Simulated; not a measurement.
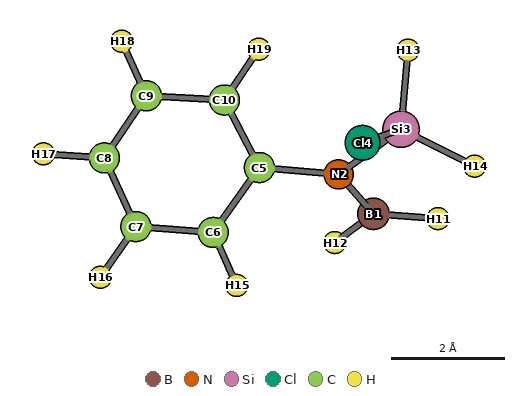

This is the input geometry for a relaxation of C6H9BClNSi (coarse preliminary run). A ball-and-stick model, seen at a tilt.

The start comes from a force field.

The calculation used RKS PBE-D4/def2-SVP.

Input
```yaml
crystal:
  periodic: [false, false, false]
  atoms:
    - {symbol: B, position_ang: [2.548000, 0.672100, -0.350400]}
    - {symbol: N, position_ang: [1.031600, 0.554400, -0.772700]}
    - {symbol: Si, position_ang: [0.547700, 1.026800, -2.462900]}
    - {symbol: Cl, position_ang: [-1.253300, 1.901100, -2.453700]}
    - {symbol: C, position_ang: [0.078500, -0.039500, 0.108600]}
    - {symbol: C, position_ang: [-0.005600, 0.414700, 1.462200]}
    - {symbol: C, position_ang: [-0.913300, -0.166500, 2.338600]}
    - {symbol: C, position_ang: [-1.762500, -1.154100, 1.875500]}
    - {symbol: C, position_ang: [-1.724900, -1.591200, 0.599600]}
    - {symbol: C, position_ang: [-0.794000, -1.042200, -0.294300]}
    - {symbol: H, position_ang: [3.279800, 1.172300, -1.093300]}
    - {symbol: H, position_ang: [2.884200, 0.367700, 0.720100]}
    - {symbol: H, position_ang: [0.530800, -0.142100, -3.322600]}
    - {symbol: H, position_ang: [1.521200, 2.011700, -2.960400]}
    - {symbol: H, position_ang: [0.643900, 1.168900, 1.830800]}
    - {symbol: H, position_ang: [-0.992100, 0.205400, 3.379000]}
    - {symbol: H, position_ang: [-2.512500, -1.581000, 2.557300]}
    - {symbol: H, position_ang: [-2.405500, -2.369200, 0.223800]}
    - {symbol: H, position_ang: [-0.743600, -1.413800, -1.328800]}
basis:
  gaussian: {orbitals: def2-SVP}
hamiltonian: {xc: pbe, dispersion: d4}
relax: {f_tol: 0.03, max_steps: 200}
```

Launched with:
```bash
dft run in.yaml --threads 4 --pin off --events-out ev --progress --plain --max-ram 66560MiB --backend cuda --devices 0, --max-vram 37GiB
```

> Where does the relaxation end?

After 24 accepted moves (25 points after the start) the energy has fallen by 16.7 kcal/mol. Largest force component: 4.7 eV/Å at the start, 0.028 eV/Å at the end. The line search rejected the trial step at point 3 of the run, counted from 0. The forces were under the threshold at step 18 (counted from 0), but the run went on from there. The largest move after the best rigid fit is that of Cl4, 1.15 Å. By element the largest moves are Cl 1.15 Å, H 0.94 Å, C 0.31 Å, Si 0.18 Å, N 0.12 Å, B 0.12 Å. Among the contacts that change: B1–N2 1.578 → 1.419 Å, Si3–Cl4 2.002 → 2.080 Å, B1–H11 1.157 → 1.216 Å, C8–C9 1.349 → 1.403 Å. Bond angles that change, for instance: Si3–N2–C5 120.2° → 116.9°, Cl4–Si3–H13 110.1° → 107.1°, C7–C8–C9 122.1° → 119.6°. Among other motions, torsion angles change about N2–Si3 by about 30°. The run took about 40 s of wall time on a shared GPU.

Final geometry:

```xyz
19

B     2.4691    0.6158   -0.4128
N     1.1101    0.4664   -0.7920
Si    0.5108    1.1360   -2.3279
Cl   -0.7152    2.7661   -1.9206
C     0.1309   -0.0979    0.0983
C    -0.1329    0.5185    1.3355
C    -1.0851   -0.0314    2.2048
C    -1.7906   -1.1896    1.8430
C    -1.5338   -1.7998    0.6056
C    -0.5773   -1.2590   -0.2655
H     3.2304    1.1683   -1.1834
H     2.8386    0.1863    0.6628
H    -0.3289    0.1212   -3.0397
H     1.6841    1.5766   -3.1385
H     0.4129    1.4349    1.6030
H    -1.2825    0.4560    3.1716
H    -2.5416   -1.6160    2.5248
H    -2.0782   -2.7112    0.3154
H    -0.3625   -1.7458   -1.2282
```

After the run, drawn alike:

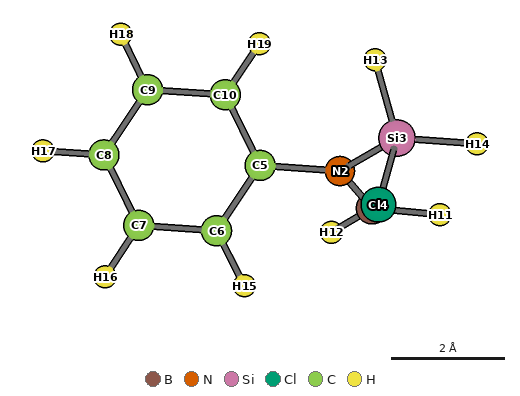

Hardware: one NVIDIA H100 GPU, with 4 threads of AMD EPYC 7R13. The host and GPU were shared with other jobs. The program was a development build.
